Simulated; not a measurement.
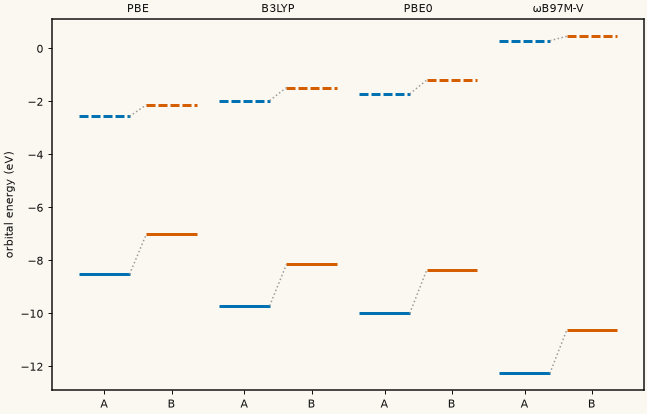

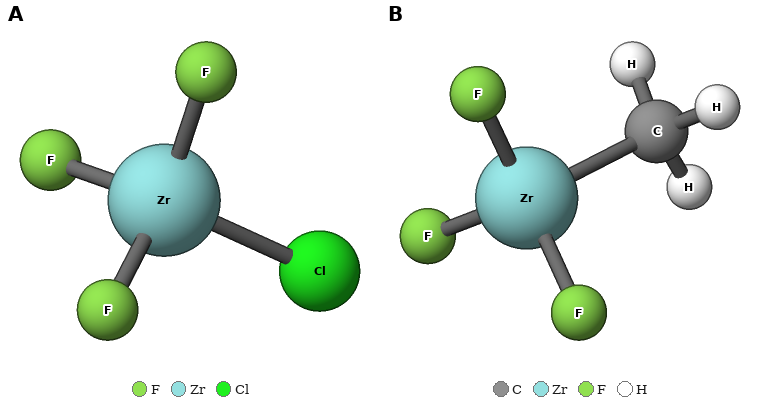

One change: A, ZrClF₃ (SMILES [F][Zr]([F])([F])[Cl]), becomes B, CH₃F₃Zr (SMILES [CH3][Zr]([F])([F])[F]). Cl on Zr is replaced by CH₃. HOMO (solid) and LUMO (dashed) computed in def2-TZVPP at PBE0-D4/def2-TZVP geometries, both minima by their frequencies, gas phase. Empty levels above zero depend strongly on the basis.

> What does the change do to HOMO and LUMO?

PBE: the HOMO rises by 1.52 eV, the LUMO rises by 0.44 eV, and the separation goes from 5.96 to 4.88 eV. B3LYP: the HOMO rises by 1.56 eV, the LUMO rises by 0.49 eV, and the separation goes from 7.75 to 6.67 eV. PBE0: the HOMO rises by 1.62 eV, the LUMO rises by 0.52 eV, and the separation goes from 8.28 to 7.18 eV. ωB97M-V: the HOMO rises by 1.63 eV, the LUMO rises by 0.16 eV, and the separation goes from 12.56 to 11.09 eV.

> Do the functionals agree on the effect?

They agree on the direction for both levels; the HOMO shift lies between 1.52 and 1.63 eV and the LUMO shift between 0.16 and 0.52 eV, while the separations themselves differ by up to 6.6 eV between functionals.

Caveats: core potentials past krypton.
